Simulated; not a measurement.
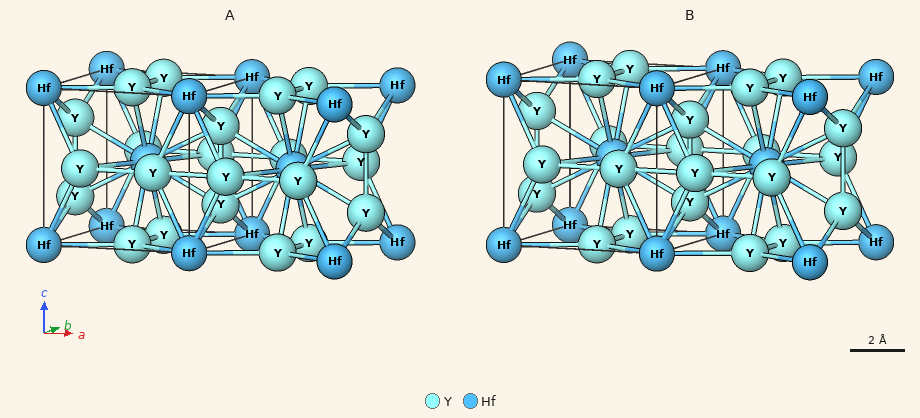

Two geometries of solid Y₃Hf (built on the A15_223 type) (coarse preliminary run), drawn at one scale. One is the start of a relaxation, the other its converged end. A ball-and-stick model of the cell of the calculation, repeated 2 × 1 × 1 with one cell outlined, seen slightly off an axis.

The calculation used an electronic-structure code, DFT PBE, scalar-relativistic, plane waves, PAW. Settings: plane-wave cutoff 420 eV; k-point mesh 4 × 4 × 4; occupations gaussian; smearing width 0.1 eV; no spin polarisation; cell and atoms relaxed; force threshold 0.04 eV/Å; at most 70 steps.

**Which geometry has the lower energy?**

Structure B is the relaxed one. Case: A15 type (Pm-3n, No. 223). The energy falls by 0.872 eV per cell of the calculation in 2 accepted moves (3 points after the start). All forces vanish by symmetry, so only the cell relaxes. Pressure: 8.73 GPa at the start and 0.07 GPa at the end. The SCF was repeated once at an unchanged geometry on a basis and grid sized afresh for the cell, which shifted the energy by 1.6 meV per cell of the calculation at most. The atoms keep their places relative to the cell (all moves are under 0.005 Å). The volume changes by +16.8 %, with a = b = c 5.912 → 6.226 Å (+5.3 %). Some distances before and after: Hf–Y 3.305 → 3.481 Å, Y–Y 2.956 → 3.113 Å. The space group stays Pm-3n (No. 223). Cost: 41 s on 1 thread of Arm Neoverse V2, with other jobs on the host, peak memory 0.54 GiB.
